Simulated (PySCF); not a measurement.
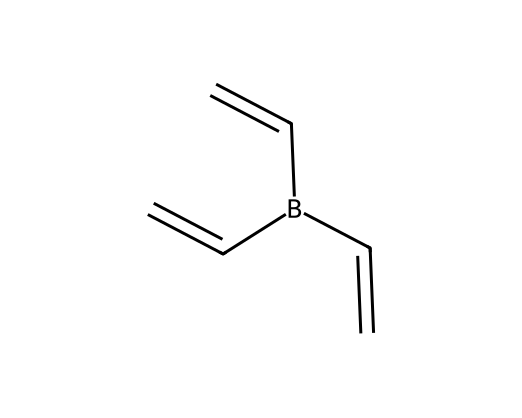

> Write the SMILES.

C=CB(C=C)C=C

> What is the molecular formula?

C6H9B.

> An optimisation with GFN2-xTB gave a structure of which point group?

C3. Other conformers may differ.

More results for the same structure follow; atom numbers are the same in all pictures, views and colours differ. The computed structure is the end point of a GFN2-xTB optimisation. No frequency run is at hand to confirm it as a minimum.

**Geometry**

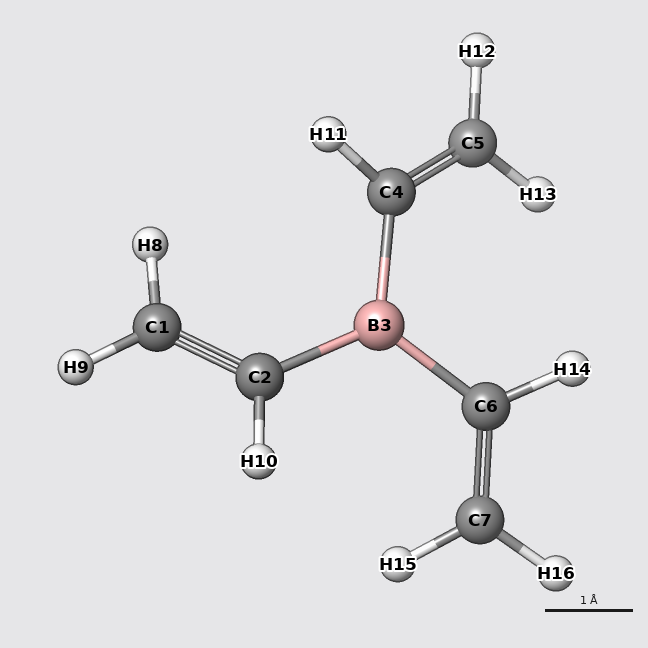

The atoms are numbered. No frequency run is at hand to confirm it as a minimum.

List the bonds and their lengths.

| bond | length (Å) | order |
| --- | --- | --- |
| C1–C2 | 1.332 | double |
| C1–H8 | 1.079 | single |
| C1–H9 | 1.080 | single |
| C2–B3 | 1.556 | single |
| C2–H10 | 1.086 | single |
| B3–C4 | 1.556 | single |
| B3–C6 | 1.557 | single |
| C4–C5 | 1.332 | double |
| C4–H11 | 1.086 | single |
| C5–H12 | 1.080 | single |
| C5–H13 | 1.079 | single |
| C6–C7 | 1.332 | double |
| C6–H14 | 1.086 | single |
| C7–H15 | 1.079 | single |
| C7–H16 | 1.080 | single |

**NMR shielding**

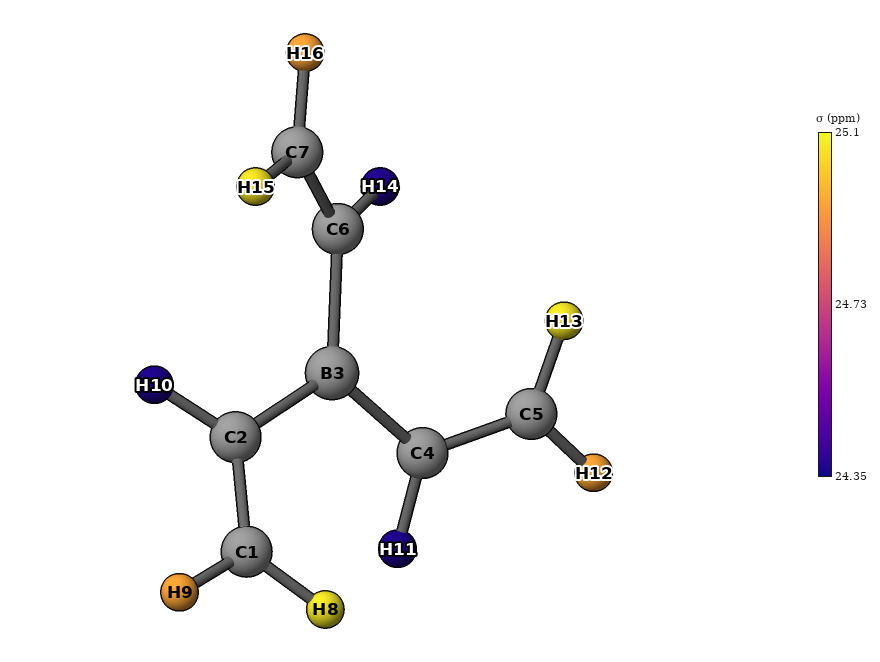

Atoms are coloured by their isotropic NMR shieldings (H only, the others grey). No frequency run is at hand to confirm it as a minimum. Properties computed with GIAO PBE0/pcSseg-1 NMR shielding, non-relativistic, gas phase (PySCF 2.14.0).

Give the isotropic NMR shieldings of the H atoms atom by atom.

```
atom  σ (ppm)
  H8    25.07
  H9    24.95
 H10    24.37
 H11    24.37
 H12    24.95
 H13    25.07
 H14    24.37
 H15    25.06
 H16    24.94
```

**Electronic properties**

No frequency run is at hand to confirm it as a minimum. Method: PBE0/pcSseg-1, gas phase (PySCF 2.14.0).

Computed properties:

- dipole moment: 0.28 D
- HOMO energy (Kohn–Sham orbital): −7.73 eV
- LUMO energy (Kohn–Sham orbital): −2.12 eV
- HOMO–LUMO gap: 5.61 eV

**Quadrupole coupling**

No frequency run is at hand to confirm it as a minimum. Electric field gradients from the ground-state density, PBE0/pcSseg-1 (PySCF 2.14.0), non-relativistic apart from any core potentials.

Give the largest field-gradient component, the quadrupole coupling constant and the asymmetry for 11B at B3 (Q = 40.59 mb), 2H at H8 (Q = 2.86 mb), 2H at H9 (Q = 2.86 mb), 2H at H10 (Q = 2.86 mb).

| atom | V_zz (a.u.) | e²qQ/h (MHz) | η |
| --- | --- | --- | --- |
| B3 | 0.517 | 4.93 | 0.00 |
| H8 | 0.331 | 0.222 | 0.03 |
| H9 | 0.329 | 0.221 | 0.03 |
| H10 | 0.321 | 0.216 | 0.03 |

**Charges**

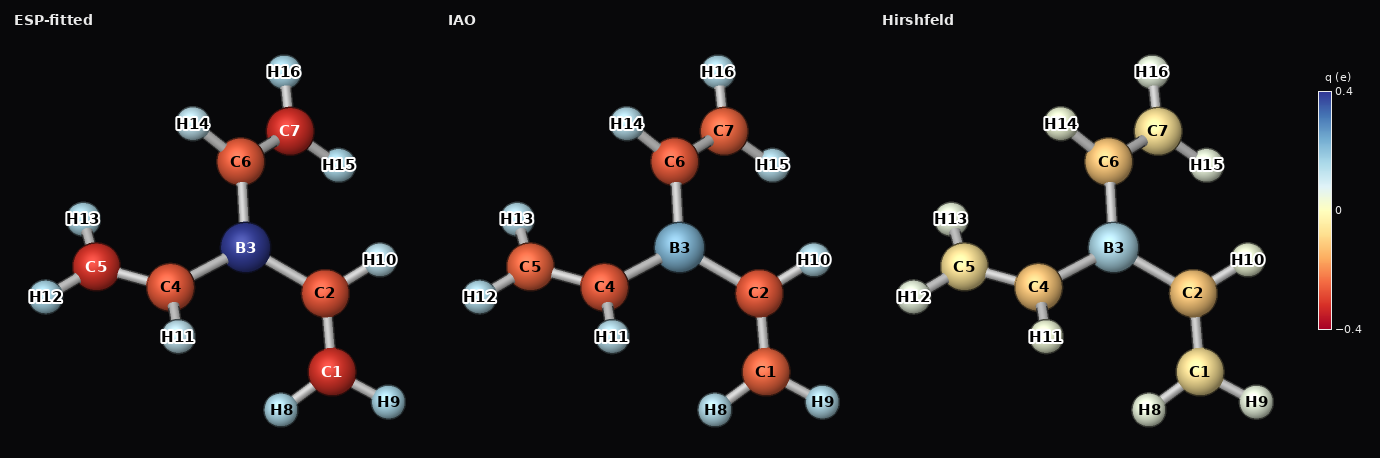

Atomic charges of one calculation by 3 schemes, on one colour scale. No frequency run is at hand to confirm it as a minimum. Computed with PBE0/pcSseg-1 (PySCF 2.14.0).

> On which atom do the schemes disagree most?

On C1 (from −0.31 to −0.07 e); C5 (from −0.31 to −0.07 e); C7 (from −0.32 to −0.07 e).

List the charges (e), one line for each set of equivalent atoms.

| atom | ESP-fitted | IAO | Hirshfeld |
| --- | --- | --- | --- |
| C1, C5, C7 | −0.31 | −0.25 | −0.07 |
| C2, C4, C6 | −0.27 | −0.26 | −0.12 |
| B3 | 0.39 | 0.22 | 0.15 |
| H8, H13, H15 | 0.16 | 0.14 | 0.05 |
| H9, H12, H16 | 0.16 | 0.15 | 0.05 |
| H10, H11, H14 | 0.13 | 0.14 | 0.04 |

The geometry is semi-empirical. Around B such bond lengths and angles can be off by a tenth of an ångström or more and by several degrees, and values that hang on the shape move with them.

The PBE0/pcSseg-1 NMR shielding run behind this (16 atoms in its input) took 17 s of wall time on one thread (processor not recorded).
